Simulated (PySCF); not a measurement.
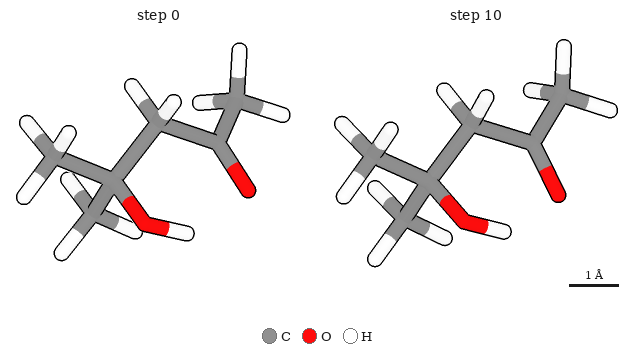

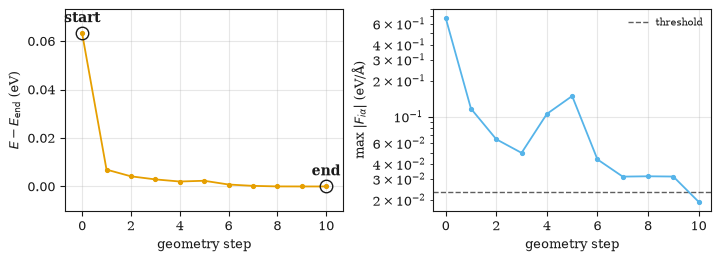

First and last geometry of a relaxation of C$_{6}$H$_{12}$O$_{2}$, with the history of the run. A stick model, seen from a free direction.

The start comes from GFN2-xTB.

All numbers below come from PySCF, PBE0-D3(BJ)/def2-SVP geometry optimisation, gas phase. 

Question: Did the run converge, and what did it change?

Answer: It converged. The atom that moves furthest after the best rigid fit is an H atom (0.39 Å). By element the largest moves are H 0.39 Å, O 0.28 Å, C 0.23 Å. Among the contacts that change: C–H 1.087 → 1.100 Å, C–C 1.552 → 1.540 Å, C–C 1.530 → 1.521 Å, C–O 1.210 → 1.215 Å. Among the angles between lasting bonds that change: C–C–C 112.2° → 114.9°, H–C–H 108.6° → 106.0°, C–O–H 107.8° → 105.7°. Over 10 geometry steps the energy falls by 0.063 eV. Largest force component: 0.67 eV/Å at the start, 0.019 eV/Å at the end.

Cost: the PBE0-D3(BJ)/def2-SVP geometry optimisation behind this (20 atoms in its input) took 3.7 min on one thread (processor not recorded).
